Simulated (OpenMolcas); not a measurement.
**Run report: NiN₂H₄, single-point calculation (part 1 of 4)**

- system: NiN₂H₄ (Ni(NH2)2), multiplicity 3, SMILES [NH2][Ni][NH2]
- method: CASPT2/ANO-RCC-VDZP, DKH2 (OpenMolcas 26.06)

The geometry comes from this level: GFN2-xTB.

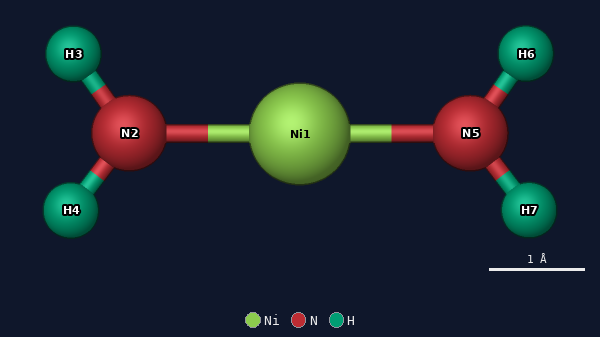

The input geometry (ball-and-stick view, seen on its broad side; atoms are numbered from 1 in the order of the input). Sticks mark near contacts.

## Input
```
&gateway
coord
7
bohr
Ni    -0.02672073    -0.00839038     0.00011338
N      0.00780457    -0.05535008     3.39149148
H      1.21004833     0.95535104     4.51226914
H     -1.13400575    -1.09658917     4.54528266
N     -0.03511111     0.05414065    -3.39152927
H      1.16125560     1.10053870    -4.48611533
H     -1.18328981    -0.94968186    -4.57151206
basis
ANO-RCC-VDZP
group
NoSym
ricd
&seward
&rasscf
fileorb
$CurrDir/step2.RasOrb
spin
3
nactel
8 0 0
inactive
19
ras2
5
orblisting
Few
&caspt2
ipea
0
imaginary
0.1
```

Machine: 1 thread of Arm Neoverse V2, 24 GiB of memory available, shared host.

Run as:
```bash
export MOLCAS_MEM=1860
pymolcas step9.input > step9.log
```

## Output
```
--- Start Module: gateway ---

                                              &GATEWAY

                       available to each process: 1.9 GB of memory, 1 thread

++    Symmetry information:
      ---------------------

                    Character Table for C1

                             E
                    a        1  x, y, xy, Rz, z, xz, Ry, yz, Rx, I
--

++    Basis set information:
      ----------------------

      Basis set label: NI.ANO-RCC...5S4P2D1F.

      Electronic valence basis set:
      ------------------
      Associated Effective Charge  28.000000 au
      Associated Actual Charge     28.000000 au
      Nuclear Model: Point charge

      Shell  nPrim  nBasis  Cartesian Spherical Contaminant
         s      21       5        X
         p      15       4        X
         d      10       2                 X
         f       6       1                 X

      Basis set label: N.ANO-RCC...3S2P1D.

      Electronic valence basis set:
      ------------------
      Associated Effective Charge   7.000000 au
      Associated Actual Charge      7.000000 au
      Nuclear Model: Point charge

      Shell  nPrim  nBasis  Cartesian Spherical Contaminant
         s      14       3        X
         p       9       2        X
         d       4       1                 X

      Basis set label: H.ANO-RCC...2S1P.

      Electronic valence basis set:
      ------------------
      Associated Effective Charge   1.000000 au
      Associated Actual Charge      1.000000 au
      Nuclear Model: Point charge

      Shell  nPrim  nBasis  Cartesian Spherical Contaminant
         s       8       2        X
         p       4       1        X

      Basis set label: N.ANO-RCC...3S2P1D.

      Electronic valence basis set:
      ------------------
      Associated Effective Charge   7.000000 au
      Associated Actual Charge      7.000000 au
      Nuclear Model: Point charge

      Shell  nPrim  nBasis  Cartesian Spherical Contaminant
         s      14       3        X
         p       9       2        X
         d       4       1                 X

      Basis set label: H.ANO-RCC...2S1P.

      Electronic valence basis set:
      ------------------
      Associated Effective Charge   1.000000 au
      Associated Actual Charge      1.000000 au
      Nuclear Model: Point charge

      Shell  nPrim  nBasis  Cartesian Spherical Contaminant
         s       8       2        X
         p       4       1        X
--

++    Molecular structure info:
      -------------------------

                    ************************************************
                    **** Cartesian Coordinates / bohr, angstrom ****
                    ************************************************

     Center  Label                x              y              z                     x              y              z
        1      NI1             -0.026721      -0.008390       0.000113             -0.014140      -0.004440       0.000060
        2      N2               0.007805      -0.055350       3.391491              0.004130      -0.029290       1.794700
        3      H3               1.210048       0.955351       4.512269              0.640330       0.505550       2.387790
        4      H4              -1.134006      -1.096589       4.545283             -0.600090      -0.580290       2.405260
        5      N5              -0.035111       0.054141      -3.391529             -0.018580       0.028650      -1.794720
        6      H6               1.161256       1.100539      -4.486115              0.614510       0.582380      -2.373950
        7      H7              -1.183290      -0.949682      -4.571512             -0.626170      -0.502550      -2.419140

                    ***************************************
                    *    InterNuclear Distances / bohr    *
                    ***************************************

               1 NI1           2 N2            3 H3            4 H4            5 N5            6 H6
    1 NI1      0.000000
    2 N2       3.391879        0.000000
    3 H3       4.776813        1.929521        0.000000
    4 H4       4.803001        1.928508        3.115468        0.000000
    5 N5       3.392229        6.784040        8.051871        8.094735        0.000000
    6 H6       4.771505        8.045074        8.999688        9.574014        1.929860        0.000000
    7 H7       4.808684        8.101109        9.585004        9.118111        1.928298        3.115701

               7 H7
    7 H7       0.000000

                    *******************************************
                    *    InterNuclear Distances / angstrom    *
                    *******************************************

               1 NI1           2 N2            3 H3            4 H4            5 N5            6 H6
    1 NI1      0.000000
    2 N2       1.794905        0.000000
    3 H3       2.527781        1.021058        0.000000
    4 H4       2.541639        1.020523        1.648634        0.000000
    5 N5       1.795090        3.589959        4.260867        4.283549        0.000000
    6 H6       2.524972        4.257270        4.762430        5.066350        1.021238        0.000000
    7 H7       2.544646        4.286922        5.072166        4.825097        1.020411        1.648758

               7 H7
    7 H7       0.000000

                    **************************************
                    *    Valence Bond Angles / degree    *
                    **************************************
                          Atom centers                 Phi
                      3 H3       2 N2       4 H4       107.71
                      6 H6       5 N5       7 H7       107.72
--

            Nuclear Potential Energy            165.22407504 au

--- Stop Module: gateway /rc=_RC_ALL_IS_WELL_ ---
--- Module gateway spent 2 seconds ---

--- Start Module: seward ---

                                              &SEWARD

                       available to each process: 1.9 GB of memory, 1 thread

               SEWARD will generate:
                  Multipole Moment integrals up to order  2
                  Kinetic Energy integrals
                  Nuclear Attraction integrals (point charge)
                  One-Electron Hamiltonian integrals
                  Velocity integrals
                  Relativistic Douglas-Kroll-Hess integrals:
                    - Parametrization         : EXP
                    - DKH order of Hamiltonian: 2
                    - DKH order of Properties : 0
                         - multipole moment operators
                         - electric potential operators
                         - contact operators
                  Orbital angular momentum around ( -0.0209  -0.0055   0.0001 )
                  Velocity quadrupole around ( -0.0209  -0.0055   0.0001 )
                  Atomic mean-field integrals
                  RI decomposed two-electron repulsion integrals stored Cholesky style
                   - acCD auxiliary basis
                   - CD Threshold:   1.00E-04

                   Integrals are discarded if absolute value <: 1.00E-14
                   Integral cutoff threshold is set to       <: 1.00E-16

            Nuclear Potential Energy            165.22407504 au

      Basis set specifications :
      Symmetry species         a
      Basis functions           82

--- Stop Module: seward /rc=_RC_ALL_IS_WELL_ ---
--- Module seward spent 2 seconds ---

--- Start Module: rasscf ---

                                              &RASSCF

                       available to each process: 1.9 GB of memory, 1 thread

      Header of the ONEINT file:
      --------------------------

      OrdInt status: non-squared

      Cartesian coordinates in angstrom:
      -----------------------------------------------------
      No.  Label        X            Y            Z
      -----------------------------------------------------
       1   NI1       -0.01414000  -0.00444000   0.00006000
       2   N2         0.00413000  -0.02929000   1.79470000
       3   H3         0.64033000   0.50555000   2.38779000
       4   H4        -0.60009000  -0.58029000   2.40526000
       5   N5        -0.01858000   0.02865000  -1.79472000
       6   H6         0.61451000   0.58238000  -2.37395000
       7   H7        -0.62617000  -0.50255000  -2.41914000
      -----------------------------------------------------
      Nuclear repulsion energy =  165.22407504

++    Wave function specifications:
      -----------------------------

      Number of closed shell electrons          38
      Number of electrons in active shells       8
      Max number of holes in RAS1 space          0
      Max nr of electrons in RAS3 space          0
      Number of inactive orbitals               19
      Number of active orbitals                  5
      Number of secondary orbitals              58
      Spin quantum number                      1.0
      State symmetry                             1
--

++    Orbital specifications:
      -----------------------

      Symmetry species                           1
                                                 a
      Frozen orbitals                            0
      Inactive orbitals                         19
      Active orbitals                            5
      RAS1 orbitals                              0
      RAS2 orbitals                              5
      RAS3 orbitals                              0
      Secondary orbitals                        58
      Deleted orbitals                           0
      Number of basis functions                 82
--

++    CI expansion specifications:
      ----------------------------

      Number of CSFs                            10
      Number of determinants                    10
      Number of root(s) required                 1
      Root chosen for geometry opt.              1
      CI root used                               1

      highest root included in the CI            1
      max. size of the explicit Hamiltonian     10
--

++    Optimization specifications:
      ----------------------------

      RASSCF algorithm: LK RI/DF
      Maximum number of macro iterations       200
      Maximum number of SX iterations          100
      Threshold for RASSCF energy            1.000E-08
      Threshold for max MO rotation          1.000E-01
      Threshold for max BLB element          1.000E-04
      Level shift parameter                  5.000E-01
      Make Quasi-Newton update
--

      The MO-coefficients are taken from the file:
      step2.RasOrb
      Title: RASSCF average (pseudo-natural) orbitals

      Total molecular charge    0.00

      ************************************************************************************************************************
      *                                            Wave function control section                                             *
      ************************************************************************************************************************

                                         RASSCF iterations: Energy and convergence statistics
                                         ----------------------------------------------------

          iter iter root      energy       change     param      element    value   shift minimum  type update hh:mm:ss
 Nr of preliminary CI iterations:   1
      Total energies have been shifted. Add                -1000.00 au
        1   1    9    1  -630.40059117    0.00E+00  -5.77E-03    9  79 1  7.48E-02*  0.39   0.00    SX    NO    0:00:00
        2   1    9    1  -630.40237391   -1.78E-03*  2.83E-03    9  79 1  1.07E-02*  0.39   0.00    SX    NO    0:00:00
        3   1    9    1  -630.40252618   -1.52E-04* -1.14E-03   22  50 1  4.69E-03*  0.38   0.00    SX    NO    0:00:00
        4   1    8    1  -630.40255733   -3.11E-05*  1.07E-03    9  75 1  1.78E-03*  0.38   0.00    SX    NO    0:00:00
        5   1    8    1  -630.40256524   -7.92E-06* -5.70E-04   22  50 1  2.14E-03*  0.38   0.83    QN   YES    0:00:00
        6   1    7    1  -630.40257016   -4.92E-06* -3.51E-04   22  50 1  3.51E-04*  0.38   1.33    QN   YES    0:00:00
        7   1    6    1  -630.40257070   -5.36E-07*  6.81E-05   11  80 1 -1.93E-04*  0.38   1.16    QN   YES    0:00:00
        8   1    6    1  -630.40257074   -4.39E-08*  1.02E-04   22  50 1 -6.39E-05   0.38   2.50    LS   YES    0:00:00
        9   1    6    1  -630.40257072    2.11E-08*  4.64E-05   11  80 1  2.02E-04*  0.38   0.35    LS   YES    0:00:00
       10   1    6    1  -630.40257074   -2.53E-08* -4.81E-05   22  50 1 -4.17E-05   0.38   1.47    QN   YES    0:00:00
       11   1    5    1  -630.40257075   -8.52E-09   1.64E-05   11  80 1  3.48E-05   0.38   1.25    QN   YES    0:00:00
      Convergence after 11 iterations
       12   1    5    1  -630.40257075   -1.30E-09   1.64E-05   11  80 1  7.85E-06   0.38   1.25    QN   YES    0:00:00

      ************************************************************************************************************************
                                                      Wave function printout:
                       occupation of active orbitals, and spin coupling of open shells (u,d: Spin up or down)
      ************************************************************************************************************************

      Note: transformation to natural orbitals
      has been made, which may change the order of the CSFs.

      printout of CI-coefficients larger than  0.05 for root  1
      energy=   -1630.402571
      conf/sym  11111     Coeff  Weight
             1  222uu   0.98217 0.96466
             9  u2u22  -0.18798 0.03534

      Natural orbitals and occupation numbers for root  1
      sym 1:   1.964664   2.000000   1.964664   1.035336   1.035336

      ************************************************************************************************************************
      *                                                    Final results                                                     *
      ************************************************************************************************************************

++    Final optimization conditions:
      ------------------------------

      Average CI energy                           -1630.40257075
      RASSCF energy for state  1                  -1630.40257075
      Super-CI energy                                -0.00000000
      RASSCF energy change                           -0.00000000
      Max change in MO coefficients              -3.258E-05
      Max non-diagonal density matrix element     1.642E-05
      Maximum BLB matrix element                  7.853E-06
      (orbital pair  11,  80 in symmetry   1)
      Norm of electronic gradient            2.301E-05
--

      Final state energy(ies):
      ------------------------

::    RASSCF root number  1 Total energy:  -1630.40257075

++    Molecular orbitals:
      -------------------

      Pseudonatural active orbitals and approximate occupation numbers

      Molecular orbitals for symmetry species 1: a

      Orbital                 1         2         3         4         5         6         7         8         9        10
      Energy          -308.7447  -38.6080  -33.0768  -33.0665  -33.0661  -15.5061  -15.5060   -5.0048   -3.3134   -3.3098
      Occ. No.           2.0000    2.0000    2.0000    2.0000    2.0000    2.0000    2.0000    2.0000    2.0000    2.0000
```

Timing: the OpenMolcas run behind this (7 atoms in its input) took 9.3 s of wall time on one thread of Arm Neoverse V2. The machine was shared with other jobs, which can slow a run.
